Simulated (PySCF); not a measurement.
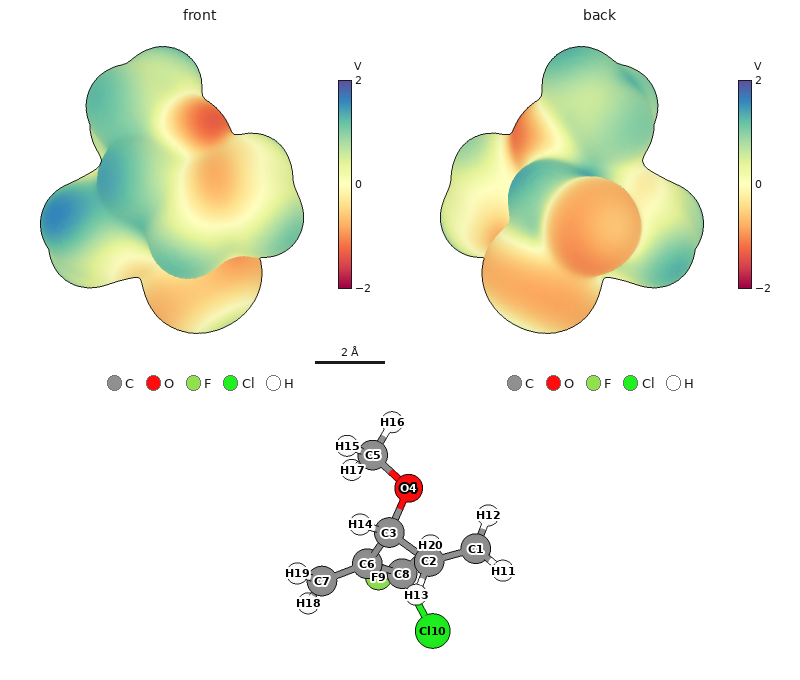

C7H10ClFO. The molecular electrostatic potential painted on the density surface at 0.004 e/bohr³, seen from the front and from behind; red is negative and blue positive. The bare structure is drawn below in the same view.

Geometry: GFN2-xTB.

Method: PySCF 2.14.0, PBE0/pcSseg-1, SCF density, gas phase, non-relativistic.

```xyz
20

C    -0.8100    2.2333   -1.2148
C    -0.5311    0.9644   -1.4371
C     0.4151    0.1420   -0.6006
O     1.0301    0.9580    0.3741
C     2.0967    0.3318    1.0426
C    -0.3595   -0.9973    0.0403
C    -0.1884   -2.2751   -0.2588
C    -1.3615   -0.5468    1.0576
F    -1.5052   -1.4463    2.0667
Cl   -2.9649   -0.3487    0.2765
H    -1.4951    2.7770   -1.8413
H    -0.3506    2.7684   -0.4024
H    -0.9831    0.4135   -2.2501
H     1.1848   -0.2938   -1.2615
H     2.8733    0.0138    0.3363
H     2.5089    1.0749    1.7223
H     1.7624   -0.5415    1.6149
H    -0.7717   -3.0451    0.2171
H     0.5395   -2.5911   -0.9859
H    -1.0949    0.4191    1.5009
```

> Where is the surface potential most negative and most positive?

The most negative region (about −1.2 V) lies over O4, the most positive (about +1.5 V) over H19. Cl10 shows a σ-hole: about +0.5 V at the tip opposite its bond, against about −0.6 V on its flanks. O4 is a likely acceptor of a hydrogen bond.

> How polar is the molecule by this calculation?

Its dipole moment is 2.75 D.

Cost: the PBE0/pcSseg-1 NMR shielding run behind this (20 atoms in its input) took 1.9 min of wall time on one thread of Arm Neoverse N1, with a peak memory of 1.1 GiB. The host was shared with other jobs.
